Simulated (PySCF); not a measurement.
C₅H₁₀O₂Si: excited-state calculation

C₅H₁₀O₂Si, SMILES C=C(C)[SiH]1OCCO1, computed with TDDFT KT2/def2-SVPD, vertical, gas phase, core orbitals frozen in the response (PySCF 2.14.0).

The geometry comes from this level: GFN2-xTB. It belongs to a series of runs on one base structure; here: KT2/def2-SVPD; 3 states.

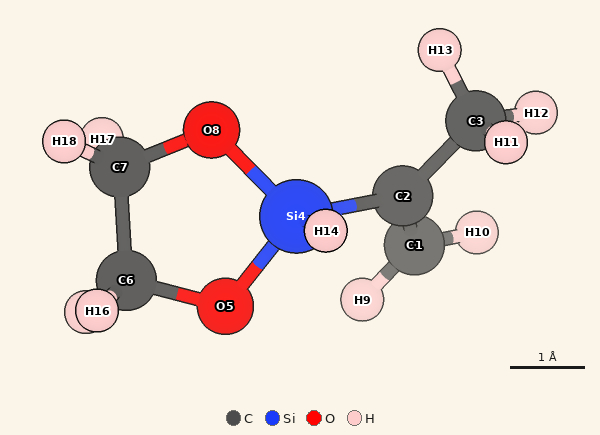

**Figure 1.** The structure (ball-and-stick view, seen at a tilt; atoms are numbered from 1 in the order of the input). Bond lengths as drawn: C–C 1.33 to 1.54 Å, C–H 1.08 to 1.10 Å, C–O 1.40 Å, C–Si 1.88 Å, H–Si 1.46 Å and O–Si 1.64 to 1.65 Å.

## Input file
```
{"job": {"kind": "uv", "xc": "KT2", "basis": "def2-SVPD", "nstates": 3, "ntriplets": 2, "tda": false}, "charge": 0, "multiplicity": 1}
C      0.152175    -2.346349    -0.055091
C     -0.583549    -1.369273     0.458468
C     -1.476538    -1.594929     1.638085
Si    -0.623997     0.371775    -0.242506
O      0.283260     0.490378    -1.605830
C      1.058491     1.650008    -1.584503
C      1.228270     2.082533    -0.113840
O      0.199615     1.497791     0.631077
H      0.782804    -2.186100    -0.912502
H      0.147391    -3.344431     0.358411
H     -2.507328    -1.372667     1.368597
H     -1.416407    -2.621303     1.993751
H     -1.199155    -0.920254     2.445485
H     -1.975350     0.889893    -0.455767
H      2.020379     1.441717    -2.057910
H      0.543335     2.432295    -2.151896
H      2.187749     1.736368     0.283807
H      1.170095     3.168868    -0.009493
```

The first line tells a small driver script what to run in PySCF; the rest is the geometry in Å.

Launch command:
```bash
OMP_NUM_THREADS=1 python <driver script> task.json out
```

## Log
```
coarse grid: 15432 points
cycle   1  E = -643.9697721938  dE =  1.039e+00  |g| = 1.046e+00  |ddm| = 8.197e+00
cycle   2  E = -643.2125608252  dE =  7.572e-01  |g| = 2.155e+00  |ddm| = 4.188e+00
cycle   3  E = -644.1891988811  dE = -9.766e-01  |g| = 1.980e-01  |ddm| = 3.218e+00
cycle   4  E = -644.1968512785  dE = -7.652e-03  |g| = 9.916e-02  |ddm| = 5.224e-01
cycle   5  E = -644.1994513205  dE = -2.600e-03  |g| = 1.952e-02  |ddm| = 2.206e-01
cycle   6  E = -644.1995407699  dE = -8.945e-05  |g| = 9.914e-03  |ddm| = 6.166e-02
cycle   7  E = -644.1995652971  dE = -2.453e-05  |g| = 2.712e-03  |ddm| = 1.869e-02
cycle   8  E = -644.1995669443  dE = -1.647e-06  |g| = 9.379e-04  |ddm| = 5.532e-03
final grid: 144104 points
cycle   9  E = -644.3370995282  dE = -1.356e-04  |g| = 2.153e-02  |ddm| = 3.796e-01
cycle  10  E = -644.3369178533  dE =  1.817e-04  |g| = 3.545e-02  |ddm| = 7.728e-02
cycle  11  E = -644.3372031453  dE = -2.853e-04  |g| = 4.318e-03  |ddm| = 5.073e-02
cycle  12  E = -644.3372072755  dE = -4.130e-06  |g| = 6.902e-04  |ddm| = 6.653e-03
cycle  13  E = -644.3372073648  dE = -8.927e-08  |g| = 4.238e-04  |ddm| = 2.239e-03
cycle  14  E = -644.3372074150  dE = -5.026e-08  |g| = 8.793e-05  |ddm| = 7.776e-04
cycle  15  E = -644.3372074168  dE = -1.804e-09  |g| = 2.226e-05  |ddm| = 2.193e-04
cycle  16  E = -644.3372074169  dE = -1.255e-10  |g| = 5.691e-06  |ddm| = 5.098e-05
```

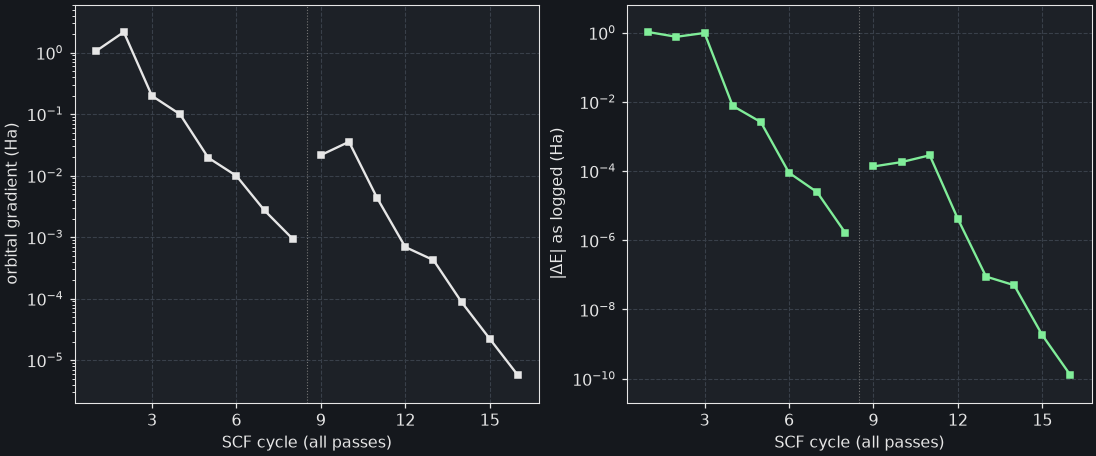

**Figure 2.** Convergence of the self-consistent field: orbital gradient and size of the energy change against the SCF cycle. The dotted line marks the change from a coarse to the final integration grid. The first 8 cycles use a coarse grid, the final grid takes over at cycle 9, and the field converges after 16 cycles in all.

```
converged SCF energy = -644.3372074169

Static polarisability (au): isotropic 92.128, principal 75.172 93.475 107.735

Singlet excitations
state   eV       nm        f      main configurations
  1   5.0807    244.0   0.00335   H->L 0.84, H-1->L 0.15
  2   5.3333    232.5   0.00131   H-2->L 0.63, H-1->L 0.32
  3   6.1313    202.2   0.06517   H-3->L 0.48, H-1->L 0.18, H-2->L 0.13

Triplet excitations (Tamm-Dancoff, eV): 4.2089 4.9743
```

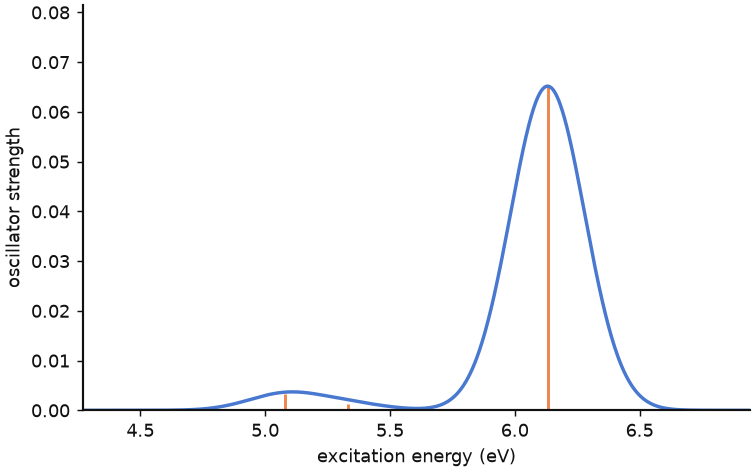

**Figure 3.** Computed excitations as sticks (degenerate states added up, dark ones marked on the axis), with a Gaussian envelope of 0.35 eV full width at half maximum, scaled to the tallest. Of the 3 states the lowest lies at 5.08 eV (f = 0.003); the strongest line is at 6.13 eV, or 202 nm (f = 0.065).

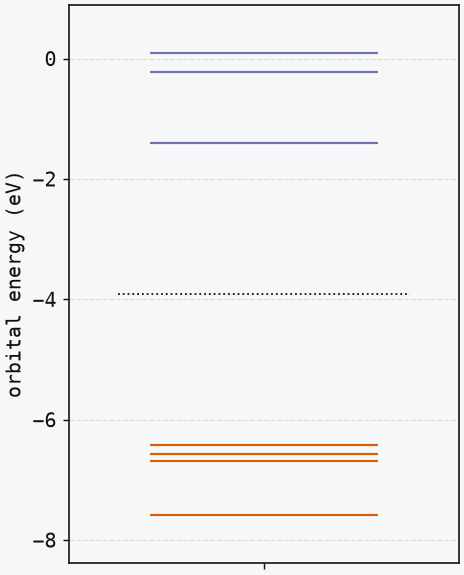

**Figure 4.** Orbital energies near the frontier; the dotted line parts filled from empty levels, and levels within 0.02 eV of each other stand side by side. Highest filled −6.43 eV, lowest empty −1.40 eV, 5.03 eV apart.

## Results in brief

```csv
quantity,value
outcome,converged
total energy,−644.337207 hartree
HOMO,−6.43 eV
LUMO,−1.40 eV
dipole moment,0.47 D
mean polarisability,92.13 a.u.
lowest singlet excitation,5.08 eV
hardware,"1 CPU thread, shared host"
wall time,68 s
peak memory,0.75 GiB
```

Settings chosen away from the usual ones: KT2/def2-SVPD; 3 states.

Hardware: one thread of Arm Neoverse V1. The machine was shared with other jobs.
